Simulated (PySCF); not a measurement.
**What a change does: excited-state calculation on C2H6AlAs**

System: C2H6AlAs, SMILES C#[C][AlH2-][AsH3+].
Method of run 1: TDDFT HF/def2-SVPD, vertical, gas phase, core orbitals frozen in the response (PySCF 2.14.0).

The geometry comes from this level: PBE0-D3(BJ)/def2-SVP. Text and figures count atoms from 1; the logs count them from 0 in places.

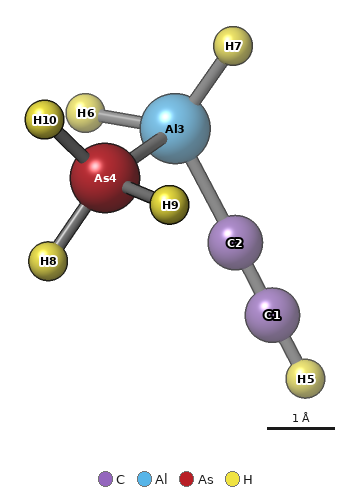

Figure 1. The structure as given in the input (ball-and-stick view, seen at an oblique angle; atoms are numbered from 1 in the order of the input). Sticks mark near contacts. Bond lengths as drawn: Al–As 2.63 Å, Al–C 1.94 Å, Al–H 1.59 Å, As–H 1.51 Å, C–C 1.22 Å and C–H 1.08 Å.

## Input file, run 1
```
{"job": {"kind": "uv", "xc": "HF", "basis": "def2-SVPD", "ip": true}, "charge": 0, "multiplicity": 1}
C      1.686456    -2.072265     0.250157
C      1.447266    -0.898712     0.004675
Al     1.021251     0.954377    -0.378088
As    -1.533300     0.546220     0.084077
H      1.910526    -3.102887     0.463533
H      0.929004     1.394083    -1.907155
H      1.308780     2.030854     0.761757
H     -2.225838    -0.515761    -0.733934
H     -1.898344     0.026224     1.452843
H     -2.595469     1.616776    -0.018925
```

The first line tells a small driver script what to run in PySCF; the rest is the geometry in Å.

Launched with:
```bash
OMP_NUM_THREADS=1 python <driver script> task.json out
```

Hardware: 1 CPU thread, shared host.

## Output (run 1)
```
final grid: 79616 points
cycle   1  E = -2554.8082522692  dE = -7.581e-01  |g| = 3.543e-01  |ddm| = 4.481e+00
cycle   2  E = -2554.8620303564  dE = -5.378e-02  |g| = 1.449e-01  |ddm| = 1.366e+00
cycle   3  E = -2554.8677360148  dE = -5.706e-03  |g| = 7.557e-02  |ddm| = 4.674e-01
cycle   4  E = -2554.8694597727  dE = -1.724e-03  |g| = 1.527e-02  |ddm| = 2.500e-01
cycle   5  E = -2554.8695331425  dE = -7.337e-05  |g| = 4.726e-03  |ddm| = 4.861e-02
cycle   6  E = -2554.8695416124  dE = -8.470e-06  |g| = 1.241e-03  |ddm| = 1.355e-02
cycle   7  E = -2554.8695428905  dE = -1.278e-06  |g| = 4.165e-04  |ddm| = 5.225e-03
cycle   8  E = -2554.8695431074  dE = -2.169e-07  |g| = 2.231e-04  |ddm| = 1.684e-03
cycle   9  E = -2554.8695431969  dE = -8.948e-08  |g| = 1.073e-04  |ddm| = 7.523e-04
cycle  10  E = -2554.8695432226  dE = -2.571e-08  |g| = 2.623e-05  |ddm| = 4.733e-04
cycle  11  E = -2554.8695432237  dE = -1.101e-09  |g| = 5.336e-06  |ddm| = 1.403e-04
cycle  12  E = -2554.8695432237  dE = -2.183e-11  |g| = 1.951e-06  |ddm| = 2.333e-05
converged SCF energy = -2554.8695432237

Static polarisability (au): isotropic 81.379, principal 67.867 81.516 94.756

Singlet excitations
state   eV       nm        f      main configurations
  1   5.3637    231.2   0.00005   H-1->L+7 0.12, H->L+3 0.11, H->L+13 0.11
  2   5.8899    210.5   0.00611   H->L+7 0.25, H-1->L+3 0.10, H->L+12 0.08
  3   5.9374    208.8   0.00072   H-1->L+7 0.43, H-1->L+12 0.15
  4   7.5720    163.7   0.00318   H-2->L+1 0.20, H->L+1 0.20, H-3->L+2 0.15
  5   7.7931    159.1   0.01938   H-1->L+3 0.37, H-1->L+1 0.24, H-3->L+3 0.10
  6   7.9349    156.3   0.02710   H->L 0.29, H->L+3 0.24, H->L+1 0.14
  7   8.0301    154.4   0.22544   H-1->L 0.58, H-1->L+4 0.11
  8   8.0975    153.1   0.01573   H-1->L+2 0.23, H-3->L+2 0.21, H->L 0.15
  9   8.3051    149.3   0.51338   H-1->L+1 0.28, H-3->L+3 0.21
 10   8.5298    145.4   0.00205   H->L+3 0.17, H-2->L+1 0.13, H->L 0.11

Triplet excitations (Tamm-Dancoff, eV): 4.1465 4.9558 4.9756 5.7862
Vertical ionisation energy (delta-SCF) = 8.6727 eV
```

For run 2 the input was changed thus:
```diff
-"xc": "HF"
+"xc": "LDA"
```

Predict how the results change.

The total energies belong to different methods, so their difference says nothing on which is more stable or more accurate. The HOMO goes from −10.22 to −6.41 eV. The LUMO goes from 1.84 to −1.63 eV. The dipole moment goes from 4.07 to 3.85 D. The lowest excitation goes from 5.36 to 4.83 eV. The strongest computed line goes from 8.31 to 5.56 eV (the strongest in each run, whichever transition that is). The method changes from HF to LDA. Exact exchange removes part of the self-interaction error of semilocal functionals, which pushes filled and empty levels apart. The number of SCF iterations is the same.

## Output (run 2)
```
coarse grid: 38880 points
cycle   1  E = -2552.4631288162  dE = -6.826e-01  |g| = 5.606e-01  |ddm| = 6.252e+00
cycle   2  E = -2552.3058852893  dE =  1.572e-01  |g| = 8.902e-01  |ddm| = 2.189e+00
cycle   3  E = -2552.4927117218  dE = -1.868e-01  |g| = 4.096e-01  |ddm| = 1.616e+00
cycle   4  E = -2552.5361014775  dE = -4.339e-02  |g| = 6.991e-02  |ddm| = 4.463e-01
cycle   5  E = -2552.5375276526  dE = -1.426e-03  |g| = 2.706e-02  |ddm| = 1.602e-01
cycle   6  E = -2552.5377606557  dE = -2.330e-04  |g| = 4.126e-03  |ddm| = 4.527e-02
cycle   7  E = -2552.5377675884  dE = -6.933e-06  |g| = 6.713e-04  |ddm| = 9.768e-03
final grid: 79616 points
cycle   8  E = -2552.5377373338  dE =  3.139e-07  |g| = 1.292e-03  |ddm| = 5.489e-03
cycle   9  E = -2552.5377333531  dE =  3.981e-06  |g| = 4.053e-03  |ddm| = 5.711e-03
cycle  10  E = -2552.5377377564  dE = -4.403e-06  |g| = 5.042e-04  |ddm| = 4.155e-03
cycle  11  E = -2552.5377378518  dE = -9.541e-08  |g| = 3.391e-05  |ddm| = 8.733e-04
cycle  12  E = -2552.5377378523  dE = -4.839e-10  |g| = 9.253e-06  |ddm| = 8.648e-05
converged SCF energy = -2552.5377378523

Static polarisability (au): isotropic 93.346, principal 75.023 95.351 109.665

Singlet excitations
state   eV       nm        f      main configurations
  1   4.8263    256.9   0.00003   H->L 1.00
  2   5.1194    242.2   0.00010   H->L+1 0.99
  3   5.2333    236.9   0.00841   H->L+2 0.89
  4   5.3102    233.5   0.04227   H-1->L 0.54, H-1->L+1 0.36
  5   5.4897    225.8   0.00174   H-1->L+2 0.98
  6   5.5635    222.9   0.04752   H-1->L+1 0.56, H-1->L 0.28, H->L+3 0.12
  7   5.5864    221.9   0.00040   H-2->L 0.98
  8   5.8530    211.8   0.00002   H->L+4 0.93
  9   5.8709    211.2   0.00033   H-2->L+1 0.95
 10   5.9846    207.2   0.01235   H-2->L+2 0.83

Triplet excitations (Tamm-Dancoff, eV): 4.6903 4.7204 5.0354 5.0489
Vertical ionisation energy (delta-SCF) = 9.2116 eV
Vertical electron affinity (delta-SCF) = -0.3037 eV
```

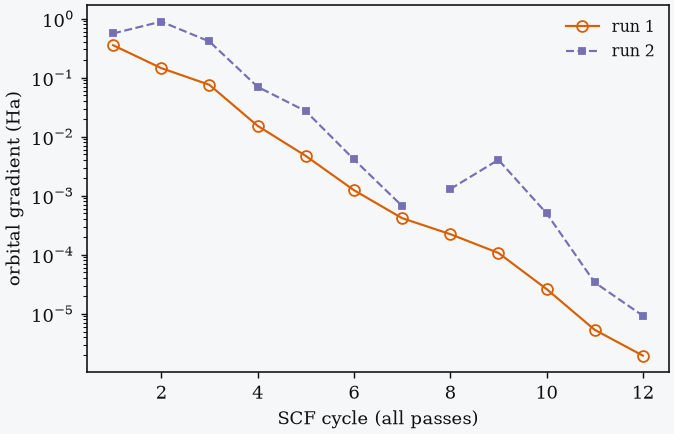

Figure 2. Convergence of the two runs: orbital gradient against the SCF cycle. A break in a curve parts two SCF passes (coarse and final grid). Run 1 takes 12 cycles in all, and run 2 takes 12.

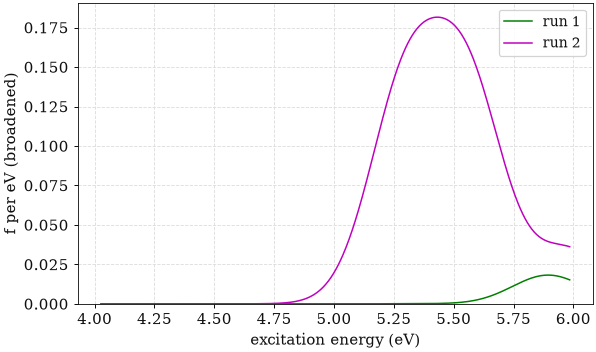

Figure 3. Absorption of the two runs from their computed states, each broadened by a Gaussian of 0.35 eV full width; the range ends where the shorter list of states ends.

## The two runs side by side

```csv
quantity,run 1,run 2
outcome,converged,converged
total energy (hartree),−2554.869543,−2552.537738
HOMO (eV),−10.22,−6.41
LUMO (eV),1.84,−1.63
dipole moment (D),4.07,3.85
lowest excitation (eV),5.36,4.83
SCF iterations,12,12
strongest computed line (eV),8.31,5.56
basis functions,150,150
wall time (shared host),20 s,59 s
```

For both runs: Spin–orbit coupling is left out, which matters for the heavy atoms.

Hardware used for the timed runs behind this: one thread of Arm Neoverse V1. The machines were shared with other jobs.
